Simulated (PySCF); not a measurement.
**C₄H₉ClO₃Si: density, localisation and related maps**

```xyz
18

C     2.3479    0.6245    0.6179
O     1.2867   -0.2945    0.4323
C     0.5141   -0.0353   -0.7011
O    -0.1369    1.1787   -0.6265
Si   -1.4813    1.3547    0.3025
O    -2.0417   -0.1241    0.6890
C    -1.3584   -1.3046    0.4052
C    -0.4601   -1.2117   -0.8206
Cl   -1.4357   -0.9772   -2.2776
H     2.8260    0.3438    1.5532
H     1.9706    1.6480    0.6809
H     3.0646    0.5528   -0.2075
H     1.1591    0.0135   -1.5998
H    -1.0987    2.0351    1.5340
H    -2.4414    2.0027   -0.5690
H    -2.1074   -2.0908    0.2579
H    -0.7191   -1.5705    1.2563
H     0.1032   -2.1387   -0.9387
```

Geometry: GFN2-xTB.

All numbers below come from PBE0/pcSseg-1, SCF density, gas phase, non-relativistic (PySCF 2.14.0).

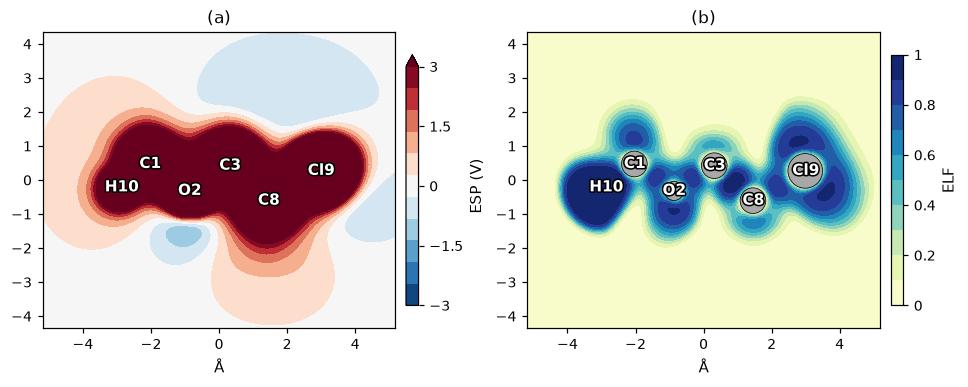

Figure 1. (a) molecular electrostatic potential; (b) ELF on the plane of atoms O2, C3 and C8. Grey discs cover the atomic cores in the ELF map.

Question: What do the fields say about this system?

Answer:
- The plane passes through C, O, Cl and H nuclei.
- C–O (1.40 Å): the ELF peaks at about 0.90 between the atoms, as expected for a shared but strongly polarised pair.
- C–C (1.53 Å): the ELF peaks at about 0.95 between the atoms; localised, covalent bonding.
- C–Cl (1.77 Å): the ELF peaks at about 0.90 between the atoms (a shared electron pair).
- C–H (1.09 Å): the ELF climbs to about 1 towards the hydrogen, as it does in any bond to H; a covalent bond by its length.
- The ELF also peaks beside O2 and Cl9, away from the bonds: lone-pair regions.
- In this plane, outside the dense part of the molecule, the potential is most negative (−1.3 V) near O2.

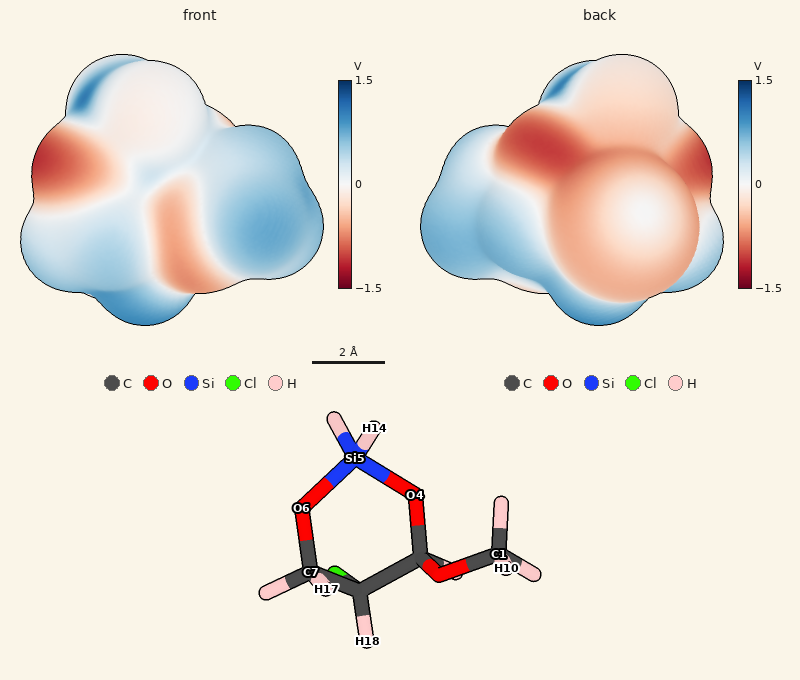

Figure 2. The molecular electrostatic potential painted on the density surface at 0.001 e/bohr³, seen from the front and from behind; the colour scale runs from red (negative) to blue (positive). The bare structure is drawn below in the same view.

Question: Which sites attract a positive test charge, and which a negative one?

Answer: A positive charge is drawn to the negative regions and a negative charge to the positive ones. The most negative region (about −1.1 V) lies over O4 and O6, the most positive (about +0.9 V) over Si5 and H18.

Run time: the PBE0/pcSseg-1 NMR shielding run behind this (18 atoms in its input) took 89 s of wall time on one thread of Arm Neoverse N1, with a peak memory of 1 GiB. The host was shared, so the time is rough.
